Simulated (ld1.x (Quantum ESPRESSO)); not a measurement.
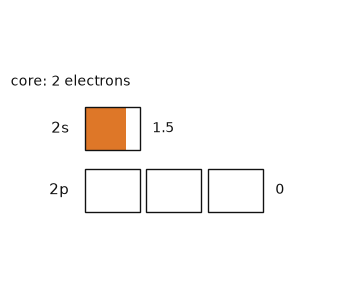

Fig. 1: The valence shells of the reference configuration: a box for each of the 2l + 1 orbitals, shaded by the share of the shell that is filled, with the electron count at the right.

Be: pseudopotential generation

- system: beryllium (Be, Z = 4), core [He], reference valence 2s1.5 2p0 (an ion of charge +0.5), valence charge 2.
- method: PAW potential, BLYP, scalar-relativistic, made with ld1.x (Quantum ESPRESSO) 7.5

### Input
```
 &input
   title='Be', zed=4., rel=1, dft='BLYP', iswitch=3,
   config='[He] 2s1.5 2p0 3d-2',
   nld=3, rlderiv=3.85, eminld=-3.0, emaxld=5.0, deld=0.02
 /
 &inputp
   pseudotype=3, lpaw=.true., tm=.true., lloc=-1, rcloc=2.15,
   nlcc=.true., rcore=1.25,
   which_augfun='BESSEL', rmatch_augfun=0.95,
   file_pseudopw='Be.UPF', file_wfcaegen='ae.wfc', file_wfcncgen='nc.wfc', file_beta='beta', file_chi='chi', file_wfcusgen='us.wfc'
 /
5
2S  1  0   1.50   0.00  1.20  1.65  0.0
2S  1  0   0.00   0.10  1.20  1.65  0.0
2P  2  1   0.00   0.00  2.55  3.55  0.0
2P  2  1   0.00   0.55  2.55  3.55  0.0
3D  3  2  -2.00   0.45  3.00  3.20  0.0
 &test
   configts(1)='2s1.5 2p0'
 /
```

Run as:
```bash
ld1.x < Be.in > Be.out
```

### The program's output
```
     Program LD1 v.7.5

     !!!!!!!!!!!!!!!!!!! WARNING !!!!!!!!!!!!!!!!!!!!!!!
     Message from routine ld1_readin:
     US requires at least two energies per channel 3D
     !!!!!!!!!!!!!!!!!!!!!!!!!!!!!!!!!!!!!!!!!!!!!!!!!!!
     --------------------------- All-electron run ----------------------------

     Be
     scalar relativistic calculation

     atomic number is  4.00
     dft =BLYP   lsd =0 sic =0 latt =0  beta=0.20 tr2=1.0E-14
     Exchange-correlation= BLYP
                           (   1   3   1   3   0   0   0)
     mesh =1041 r(mesh) = 100.85720 a.u. xmin = -7.00 dx = 0.01250
     1 Ry =  13.60569312 eV, c = 137.03599908

     n l     nl                  e(Ry)          e(Ha)          e(eV)
     1 0     1S 1( 2.00)        -8.2297        -4.1149      -111.9710
     2 0     2S 1( 1.50)        -0.6895        -0.3448        -9.3813
     2 1     2P 1( 0.00)        -0.4121        -0.2060        -5.6063

     final scf error:  7.8E-15 reached in  15 iterations

     Etot =     -29.057543 Ry,     -14.528771 Ha,    -395.348011 eV

     Ekin =      28.952610 Ry,      14.476305 Ha,     393.920333 eV
     Encl =     -65.721953 Ry,     -32.860976 Ha,    -894.192723 eV
     Eh   =      13.009103 Ry,       6.504551 Ha,     176.997860 eV
     Exc  =      -5.297303 Ry,      -2.648652 Ha,     -72.073480 eV

     normalization and overlap integrals

     s(1S/1S) =  1.000000  <r> =   0.4205  <r2> =    0.2414  r(max) =   0.2661
     s(2S/2S) =  1.000000  <r> =   2.4266  <r2> =    7.0150  r(max) =   1.9420
     s(2P/2P) =  1.000000  <r> =   2.6925  <r2> =    9.0353  r(max) =   2.0162

     ------------------------ End of All-electron run ------------------------

     --------------------- Generating PAW atomic setup --------------------

      Generating local potential from pseudized AE potential:
      Matching radius rcloc =   2.1500

      Local pseudo, rcloc= 2.146 Estimated cut-off energy=     5.02 Ry

      Computing core charge for nlcc:

       r > 1.25 : true rho core
       r < 1.25 : rho core = a sin(br)/r    a=   0.19  b=   2.20

      Integrated core pseudo-charge :   0.14
      Wfc-us  2S rcutus= 1.630  Estimated cut-off energy=    16.03 Ry
      Wfc-us  2S rcutus= 1.630  Estimated cut-off energy=    17.24 Ry
      Wfc-us  2P rcutus= 3.539  Estimated cut-off energy=     6.36 Ry
      Wfc-us  2P rcutus= 3.539  Estimated cut-off energy=    13.17 Ry
      Wfc-us  3D rcutus= 3.202  Estimated cut-off energy=    10.79 Ry

     Required augmentation: BESSEL   radius:    0.950000
     Suggested rho cutoff for augmentation: 109.46 Ry

 %%%%%%%%%%%%%%%%%%%%%%%%%%%%%%%%%%%%%%%%%%%%%%%%%%%%%%%%%%%%%%%%%%%%%%%%%%%%%%
     Error in routine new_paw_hamiltonian (1):
     negative rho
 %%%%%%%%%%%%%%%%%%%%%%%%%%%%%%%%%%%%%%%%%%%%%%%%%%%%%%%%%%%%%%%%%%%%%%%%%%%%%%

     stopping ...
```

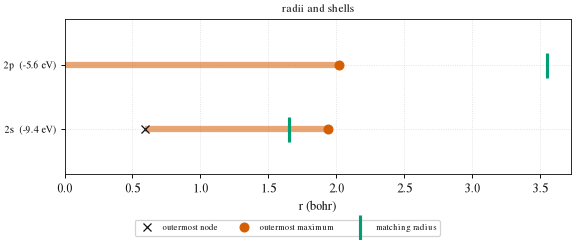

Fig. 2: Outer shells of the all-electron reference atom: each bar runs from the outermost node (or the nucleus) to the outermost maximum of u(r); the tick is the radius chosen for the pseudo-wave. Shells without a tick have no pseudo-wave of their own. Levels, nodes and maxima are from ld1.x, scalar-relativistic.

- Radii against the shells: 2s: 1.65 bohr, between node and maximum; 2p: 3.55 bohr, outside the maximum.

### What the run reported

- outcome: ended with an error
- hardware: 1 CPU thread, shared host

### What went wrong

The generator stopped with the message “new_paw_hamiltonian: negative rho”. In words: the spherical valence density built from the smooth waves and the augmentation charge turned negative at some radius.

The calculation behind this lasted 0.09 s of wall time on one thread (processor not recorded).
